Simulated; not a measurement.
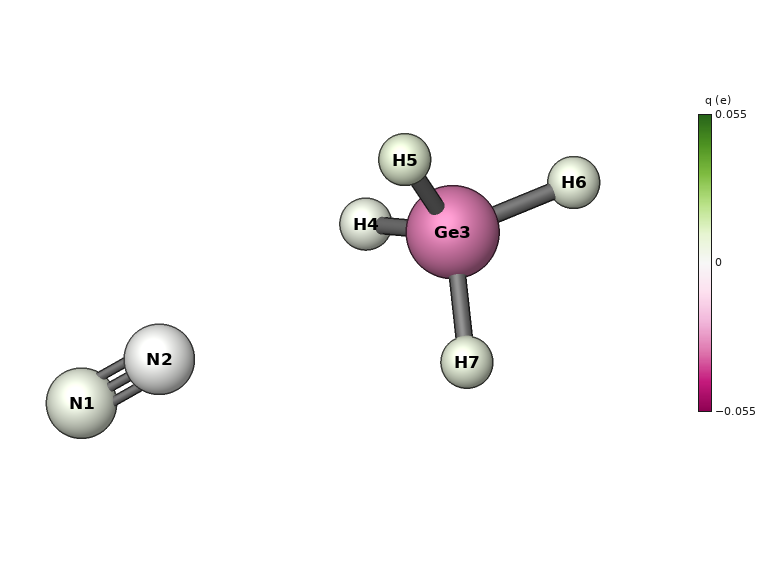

Atoms are coloured by their Mulliken charges. The geometry was computed by an optimisation with PBE0-D4/def2-TZVP. Level of theory: RKS PBE0-D4/def2-TZVP.

List the Mulliken charges.

```json
{"atom": "N1", "value (e)": "0.01"}
{"atom": "N2", "value (e)": "0.00"}
{"atom": "Ge3", "value (e)": "−0.03"}
{"atom": "H4", "value (e)": "0.00"}
{"atom": "H5", "value (e)": "0.01"}
{"atom": "H6", "value (e)": "0.01"}
{"atom": "H7", "value (e)": "0.01"}
```

Mulliken values depend strongly on the basis set and can even reverse the polarity of a bond.

Timing: the PBE0-D4/def2-TZVP vibrational analysis behind this (7 atoms in its input) needed 36 s of wall time on 4 threads of Arm Neoverse V1. The host was shared with other jobs. The program was a development build.
